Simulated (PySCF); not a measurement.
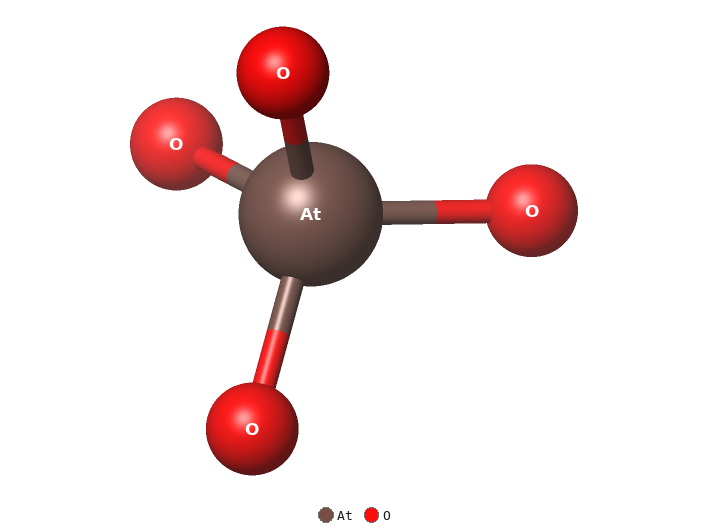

State: charge −1, singlet. Computed geometry: PBE0/def2-SVPD with core potentials optimisation. Level of theory: RKS-based PBE0, At def2-SVPD with ECP60, O def2-SVPD; scalar-relativistic core potentials; density fitting (PySCF 2.14.0).

> Estimate the HOMO energy (Kohn–Sham orbital).

−4.22 eV.

> Give the LUMO energy (Kohn–Sham orbital) at this level.

−0.03 eV.

> Estimate the mean static polarisability.

71.7 bohr³.

The PySCF run behind this (5 atoms in its input) took 21 s (wall time) on 4 threads (processor not recorded).
